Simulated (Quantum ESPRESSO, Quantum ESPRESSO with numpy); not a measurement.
# Sr2SeO (invented, started as alpha-NaFeO2): band edges, effective masses and transport, part 6 of 6

Aim: where do the bands of Sr2SeO (invented, started as alpha-NaFeO2) have their extrema, how heavy are electrons and holes, and what Seebeck coefficient follows?

Quantum ESPRESSO 7.5; DFT PBEsol, scalar-relativistic, plane waves, GBRV ultrasoft pseudopotentials.

So far. Step 6 (Bands along a path): On this path the gap is indirect, 1.77 eV, with the valence top at Γ and the conduction bottom at F. The least direct gap is 2.26 eV. Step 7 (Curvature at the band edges): The refined gap is 1.772 eV, 43 meV under the value on the ground-state mesh, which misses an extremum.

## (8) Transport from the interpolated bands (continued)

Rigid bands, constant relaxation time; rows that the mesh does not resolve are left out; y agrees with x. Transport, by row, the first 40 of 48 rows:

| T (K) | doping (cm^-3, + holes) | mu - E_VBM (eV) | S x (uV/K) | S z (uV/K) | sigma/tau x (1/(Ω m s)) | sigma/tau z (1/(Ω m s)) | kappa_e/tau x (W/(m K s)) | kappa_e/tau z (W/(m K s)) | S² sigma/tau x (W/(m K² s)) | S² sigma/tau z (W/(m K² s)) | R_H, B along z (cm³/C) | Lorenz number (1e-8 V²/K²) | conductivity mass (m_e) | minority/majority carriers | mean S with tau ~ 1/DOS (uV/K) |
| --- | --- | --- | --- | --- | --- | --- | --- | --- | --- | --- | --- | --- | --- | --- | --- |
| 300 | -1.00e21 | 2.084 | -33.5 | -35.6 | 5.76e19 | 5.12e19 | 4.12e14 | 3.67e14 | 6.44e10 | 6.48e10 | -0.00529 | 2.38 | 0.508 | 4.90e-37 | -18.7 |
| 300 | -3.00e20 | 1.915 | -70.1 | -71.8 | 1.91e19 | 1.62e19 | 1.29e14 | 1.10e14 | 9.36e10 | 8.33e10 | -0.0174 | 2.25 | 0.467 | 1.10e-33 | -44.6 |
| 300 | -1.00e20 | 1.834 | -128.8 | -130.2 | 6.68e18 | 5.59e18 | 4.10e13 | 3.46e13 | 1.11e11 | 9.47e10 | -0.0518 | 2.05 | 0.446 | 7.70e-32 | -93.8 |
| 300 | -3.00e19 | 1.782 | -215.8 | -217.7 | 2.05e18 | 1.70e18 | 1.17e13 | 9.77e12 | 9.54e10 | 8.05e10 | -0.172 | 1.91 | 0.438 | 1.90e-30 | -174.4 |
| 300 | -1.00e19 | 1.748 | -305.1 | -307.4 | 6.88e17 | 5.68e17 | 3.82e12 | 3.17e12 | 6.40e10 | 5.37e10 | -0.513 | 1.85 | 0.435 | 2.20e-29 | -261.3 |
| 300 | -3.00e18 | 1.714 | -407 | -409.3 | 2.07e17 | 1.71e17 | 1.13e12 | 9.43e11 | 3.43e10 | 2.86e10 | -1.71 | 1.83 | 0.434 | 2.60e-28 | -362.1 |
| 300 | -1.00e18 | 1.685 | -501.1 | -503.5 | 6.90e16 | 5.69e16 | 3.77e11 | 3.13e11 | 1.73e10 | 1.44e10 | -5.12 | 1.83 | 0.434 | 2.40e-27 | -455.9 |
| 300 | -1.00e17 | 1.626 | -699.2 | -701.6 | 6.90e15 | 5.69e15 | 3.77e10 | 3.13e10 | 3.38e9 | 2.80e9 | -51.2 | 1.82 | 0.434 | 2.50e-25 | -654 |
| 300 | 1.00e17 | 0.1606 | 757.4 | 741.6 | 3.72e15 | 1.49e15 | 2.17e10 | 7.30e9 | 2.13e9 | 8.20e8 | 106 | 1.89 | 0.947 | 2.50e-25 | 696 |
| 300 | 1.00e18 | 0.1009 | 559.1 | 543.3 | 3.72e16 | 1.49e16 | 2.17e11 | 7.30e10 | 1.16e10 | 4.40e9 | 10.6 | 1.9 | 0.947 | 2.40e-27 | 497.9 |
| 300 | 3.00e18 | 0.0722 | 464.8 | 449 | 1.12e17 | 4.46e16 | 6.53e11 | 2.19e11 | 2.41e10 | 8.99e9 | 3.52 | 1.9 | 0.948 | 2.70e-28 | 403.7 |
| 300 | 1.00e19 | 0.0399 | 362.4 | 346.5 | 3.71e17 | 1.48e17 | 2.18e12 | 7.30e11 | 4.88e10 | 1.77e10 | 1.05 | 1.91 | 0.95 | 2.30e-29 | 301.8 |
| 300 | 3.00e19 | 0.0082 | 271.5 | 255.1 | 1.11e18 | 4.36e17 | 6.60e12 | 2.19e12 | 8.17e10 | 2.84e10 | 0.348 | 1.93 | 0.955 | 2.20e-30 | 212.1 |
| 300 | 1.00e20 | -0.0339 | 179.5 | 161.6 | 3.65e18 | 1.38e18 | 2.25e13 | 7.18e12 | 1.18e11 | 3.61e10 | 0.102 | 2 | 0.974 | 1.30e-31 | 123.7 |
| 300 | 3.00e20 | -0.089 | 110.7 | 88.7 | 1.06e19 | 3.60e18 | 6.88e13 | 1.97e13 | 1.30e11 | 2.84e10 | 0.0327 | 2.12 | 1.03 | 5.20e-33 | 60.5 |
| 300 | 1.00e21 | -0.1857 | 61.1 | 20.4 | 3.12e19 | 7.48e18 | 2.16e14 | 4.19e13 | 1.16e11 | 3.10e9 | 0.00971 | 2.26 | 1.21 | 3.70e-35 | 14.6 |
| 600 | -1.00e21 | 2.076 | -66.2 | -69.4 | 5.69e19 | 5.08e19 | 7.74e14 | 6.94e14 | 2.49e11 | 2.45e11 | -0.00531 | 2.27 | 0.513 | 5.90e-19 | -38.6 |
| 600 | -3.00e20 | 1.899 | -127.4 | -130.8 | 1.86e19 | 1.60e19 | 2.29e14 | 2.01e14 | 3.02e11 | 2.73e11 | -0.0175 | 2.07 | 0.477 | 6.10e-17 | -89.7 |
| 600 | -1.00e20 | 1.803 | -204.8 | -207.9 | 6.42e18 | 5.44e18 | 7.37e13 | 6.41e13 | 2.69e11 | 2.35e11 | -0.0523 | 1.93 | 0.463 | 1.20e-15 | -161.2 |
| 600 | -3.00e19 | 1.726 | -301.7 | -304.7 | 1.95e18 | 1.65e18 | 2.17e13 | 1.87e13 | 1.78e11 | 1.53e11 | -0.174 | 1.86 | 0.457 | 1.70e-14 | -255.3 |
| 600 | -1.00e19 | 1.665 | -394.3 | -397.4 | 6.54e17 | 5.50e17 | 7.17e12 | 6.20e12 | 1.02e11 | 8.69e10 | -0.52 | 1.84 | 0.455 | 1.70e-13 | -347 |
| 600 | -3.00e18 | 1.601 | -497.4 | -500.4 | 1.96e17 | 1.65e17 | 2.15e12 | 1.85e12 | 4.86e10 | 4.14e10 | -1.73 | 1.83 | 0.454 | 1.90e-12 | -449.7 |
| 600 | -1.00e18 | 1.544 | -591.8 | -594.9 | 6.55e16 | 5.51e16 | 7.15e11 | 6.17e11 | 2.30e10 | 1.95e10 | -5.2 | 1.83 | 0.454 | 1.80e-11 | -544 |
| 600 | -1.00e17 | 1.425 | -790.1 | -793.2 | 6.55e15 | 5.51e15 | 7.14e10 | 6.17e10 | 4.09e9 | 3.47e9 | -52 | 1.83 | 0.454 | 1.80e-9 | -742.3 |
| 600 | 1.00e17 | 0.3826 | 861 | 820.5 | 3.41e15 | 1.11e15 | 3.91e10 | 7.51e9 | 2.53e9 | 7.44e8 | 101 | 1.8 | 1.07 | 1.80e-9 | 787.9 |
| 600 | 1.00e18 | 0.2635 | 662.6 | 622.1 | 3.41e16 | 1.10e16 | 3.91e11 | 7.51e10 | 1.50e10 | 4.28e9 | 10.1 | 1.8 | 1.07 | 1.80e-11 | 589.5 |
| 600 | 3.00e18 | 0.2065 | 568.1 | 527.5 | 1.02e17 | 3.31e16 | 1.17e12 | 2.25e11 | 3.30e10 | 9.21e9 | 3.38 | 1.8 | 1.07 | 2.00e-12 | 495 |
| 600 | 1.00e19 | 0.1435 | 464.8 | 424.1 | 3.40e17 | 1.10e17 | 3.91e12 | 7.48e11 | 7.35e10 | 1.98e10 | 1.01 | 1.81 | 1.07 | 1.70e-13 | 391.8 |
| 600 | 3.00e19 | 0.0848 | 371.5 | 330.2 | 1.02e18 | 3.25e17 | 1.17e13 | 2.22e12 | 1.40e11 | 3.55e10 | 0.337 | 1.81 | 1.07 | 1.90e-14 | 298.8 |
| 600 | 1.00e20 | 0.0161 | 272.2 | 228.9 | 3.35e18 | 1.04e18 | 3.91e13 | 7.18e12 | 2.48e11 | 5.43e10 | 0.1 | 1.84 | 1.09 | 1.50e-15 | 200.4 |
| 600 | 3.00e20 | -0.0575 | 188.7 | 140 | 9.74e18 | 2.74e18 | 1.16e14 | 1.96e13 | 3.47e11 | 5.38e10 | 0.0331 | 1.89 | 1.14 | 1.20e-16 | 119.1 |
| 600 | 1.00e21 | -0.1671 | 113.6 | 48.1 | 2.94e19 | 6.00e18 | 3.69e14 | 4.87e13 | 3.80e11 | 1.39e10 | 0.00989 | 2.02 | 1.3 | 4.30e-18 | 53 |
| 900 | -1.00e21 | 2.063 | -95.9 | -100.5 | 5.59e19 | 5.02e19 | 1.08e15 | 9.90e14 | 5.14e11 | 5.07e11 | -0.00533 | 2.15 | 0.521 | 9.60e-13 | -58.7 |
| 900 | -3.00e20 | 1.871 | -170.7 | -175.3 | 1.80e19 | 1.57e19 | 3.18e14 | 2.85e14 | 5.25e11 | 4.82e11 | -0.0176 | 1.98 | 0.49 | 3.80e-11 | -126.5 |
| 900 | -1.00e20 | 1.754 | -254.9 | -259.4 | 6.18e18 | 5.31e18 | 1.04e14 | 9.27e13 | 4.01e11 | 3.57e11 | -0.0527 | 1.89 | 0.479 | 5.10e-10 | -207.2 |
| 900 | -3.00e19 | 1.649 | -354.7 | -359.1 | 1.87e18 | 1.60e18 | 3.09e13 | 2.75e13 | 2.36e11 | 2.07e11 | -0.175 | 1.85 | 0.474 | 6.60e-9 | -305.4 |
| 900 | -1.00e19 | 1.561 | -448.2 | -452.6 | 6.26e17 | 5.36e17 | 1.03e13 | 9.12e12 | 1.26e11 | 1.10e11 | -0.525 | 1.84 | 0.473 | 6.20e-8 | -398.5 |
| 900 | -3.00e18 | 1.466 | -551.6 | -556 | 1.88e17 | 1.61e17 | 3.07e12 | 2.73e12 | 5.72e10 | 4.97e10 | -1.75 | 1.84 | 0.473 | 7.00e-7 | -501.6 |
| 900 | -1.00e18 | 1.381 | -646.1 | -650.5 | 6.27e16 | 5.36e16 | 1.03e12 | 9.11e11 | 2.62e10 | 2.27e10 | -5.25 | 1.84 | 0.472 | 6.40e-6 | -596.1 |
| 900 | -1.00e17 | 1.202 | -843.7 | -848.6 | 6.27e15 | 5.37e15 | 1.13e11 | 9.36e10 | 4.47e9 | 3.86e9 | -52.5 | 1.98 | 0.472 | 6.40e-4 | -794.2 |

Mean of the diagonal. The Seebeck coefficient by p-type doping:

| p-type doping (cm^-3) | 300 K (μV/K) | 600 K (μV/K) | 900 K (μV/K) |
| --- | --- | --- | --- |
| 1.0e17 | 752 | 848 | 897 |
| 1.0e18 | 554 | 649 | 704 |
| 3.0e18 | 460 | 555 | 610 |
| 1.0e19 | 357 | 451 | 506 |
| 3.0e19 | 266 | 358 | 412 |
| 1.0e20 | 174 | 258 | 310 |
| 3.0e20 | 103 | 172 | 220 |
| 1.0e21 | 47.5 | 91.8 | 130 |

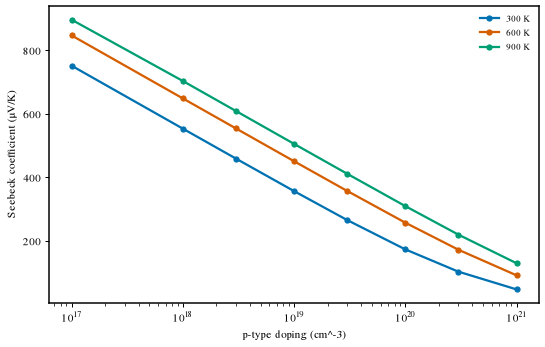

Seebeck coefficient, plotted against p-type doping.

The density of states has structure finer than the step of the table below, so its rows give means over 0.25 eV, whole bins alone (the curve runs from -1.5 to 3.26 eV). Peaks (eV: height): -0.680: 3.09, 2.960: 2.49.

Density of states against energy, zero at the valence-band maximum; means over each step:

```
energy (eV)  density of states (states/eV/cell)
      -1.25                                3.72
      -1.00                                2.04
      -0.75                                2.47
      -0.50                                2.02
      -0.25                                1.19
       0.00                               0.164
       0.25                                   0
       0.50                                   0
       0.75                                   0
       1.00                                   0
       1.25                                   0
       1.50                                   0
       1.75                              0.0629
       2.00                               0.374
       2.25                               0.640
       2.50                               0.979
       2.75                                1.71
       3.00                                2.12
```

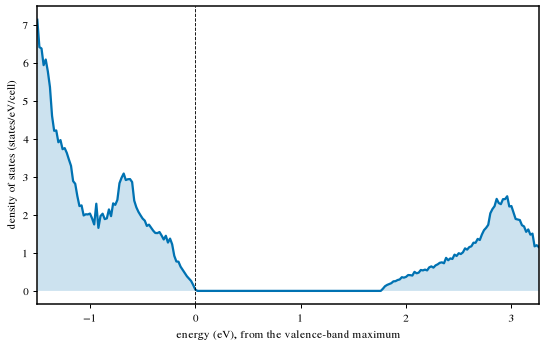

Density of states against energy.

Settings: bands on 12×12×12 points, 1089 star functions (5 a point), sums on 81×81×81; no shift of the gap.

The thermal density-of-states mass of electrons, 1.1 mₑ, agrees with 1.1 mₑ from the curvature and the valley count.

## (9) What came out

* gap: 1.772 eV, indirect
* valence-band maximum: Γ
* conduction-band minimum: F
* electron masses (mₑ): 0.284, 0.366, 1.36
* electron valleys: 3
* hole masses along [100], from the top branch down (mₑ): 1.16, 0.223
* hole masses along [001], from the top branch down (mₑ): 1.52, 1.52
* Seebeck coefficient at 300 K, n-type 1e19 cm⁻³ (x, y, z): -305, -305, -307 µV/K
* Seebeck coefficient at 300 K, p-type 1e19 cm⁻³ (x, y, z): 362, 362, 346 µV/K

In words: Sr2SeO (invented, started as alpha-NaFeO2) has an indirect gap of 1.77 eV at this level, from Γ to F, with conductivity masses of 0.43 mₑ (from the curvature) for electrons and 0.95 mₑ (thermal average) for holes. The conduction valley is strongly anisotropic: its heaviest mass is 4.8 times its lightest. The valence top is 2-fold degenerate, so holes have several branches whose masses depend on direction. At 1e20 cm⁻³ and 300 K the power factor over τ is larger for electrons, by a factor of 1.2; equal relaxation times are assumed, which favours heavy bands. Between 1e17 and 1e18 cm⁻³ the Seebeck coefficient of holes falls by 198 µV/K, the (k/e) ln 10 = 198 µV/K a decade of a non-degenerate gas. Semilocal functionals usually give gaps that are too small, and light masses that are too light along with them. Spin–orbit coupling is left out, which can shift and split bands of the heavier elements. The structure was built on a prototype and is not known to exist; its stability against other structures was not tested.

Measured cost of this study's runs, whether or not they are used above (Quantum ESPRESSO's pw.x, PBEsol, Sr2SeO, 4 atoms, cutoff 45 Ry), all on 4 MPI ranks of Arm Neoverse V2, shared host:

| run | k-mesh | dense mesh | runs | wall time |
| --- | --- | --- | --- | --- |
| SCF | 6×6×6 | – | 1 | 20 s |
| cell relaxation | 9×9×9 | – | 1 | 12 min |
| SCF | 9×9×9 | – | 1 | 77 s |
| states at fixed density | 12×12×12 | 12×12×12 | 1 | 2 min |
| bands at fixed density | – | – | 2 | 36 to 99 s each |

Each time is that of one step. Some steps read the files of earlier runs, which need not all be listed here.

[Launcher and loader lines and one remark on files are left out of these logs.]

[Logs are printed without paths, hosts, clocks, repeated set-up lines and the standing remarks that a program may print on its own settings, such as how far it seeks lower states.]

[Hosts, paths, dates, database ids (printed as entryN), source tags and the programs' standing remarks are cut or masked in the printed files.]
